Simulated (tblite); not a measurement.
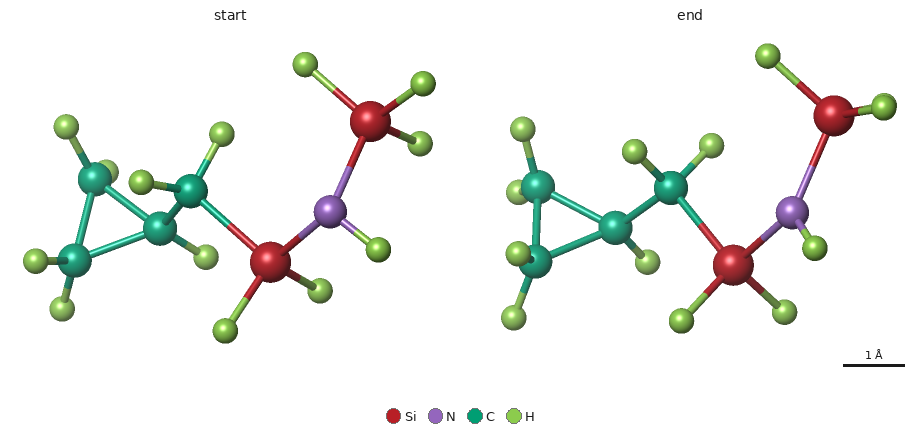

The structure of C₄H₁₃NSi₂ before (left) and after (right) a relaxation, at one scale.

The picture is a ball-and-stick view, seen at a tilt.

The calculation used tblite 0.8.0, GFN2-xTB geometry optimisation, gas phase. 

What changed between the two?

Answer. The atom that moves furthest after the best rigid fit is an H atom (0.97 Å). Largest moves by element: H 0.97 Å, C 0.65 Å, Si 0.41 Å, N 0.32 Å. Near-neighbour distances that change, for instance: N–Si 1.803 → 1.734 Å, H–N 1.056 → 1.006 Å, C–H 1.128 → 1.080 Å, N–Si 1.764 → 1.734 Å. Among the angles between lasting bonds that change: Si–N–Si 107.0° → 130.6°, H–C–H 113.7° → 106.5°, C–C–C 113.9° → 120.6°. Among other motions, torsion angles change about C–C by about 25°. After 151 geometry steps the energy has fallen by 20.1 kcal/mol. Cost: 1.9 s on 1 thread of Arm Neoverse N1 (shared host).
